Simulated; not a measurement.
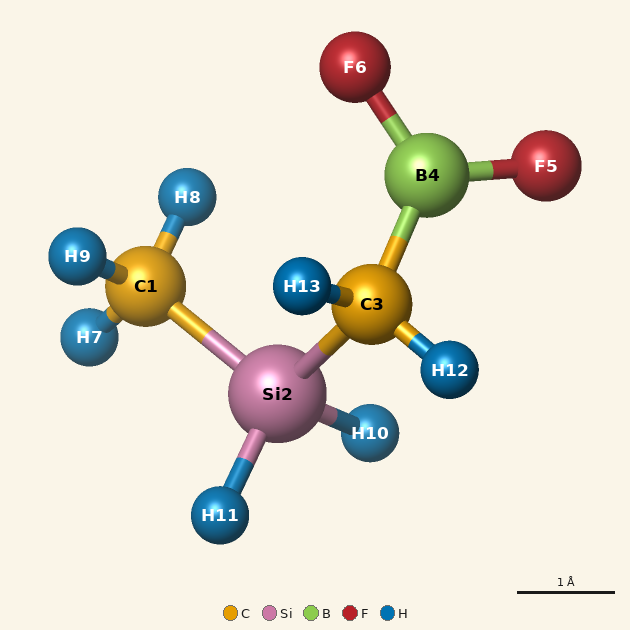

The atoms are numbered. The geometry was computed by an optimisation with PBE-D4/def2-SVP. No frequency run is at hand to confirm it as a minimum.

Give the bond lengths.

```tsv
bond	length (Å)	order
C1–Si2	1.888	single
C1–H7	1.109	single
C1–H8	1.109	single
C1–H9	1.110	single
Si2–C3	1.912	single
Si2–H10	1.507	single
Si2–H11	1.507	single
C3–B4	1.553	single
C3–H12	1.108	single
C3–H13	1.110	single
B4–F5	1.337	single
B4–F6	1.339	single
```

Time and hardware: the calculation behind this (13 atoms in its input) took 29 s of wall time on 2 threads of AMD EPYC 7R13. The host was shared with other jobs. The program was a development build.
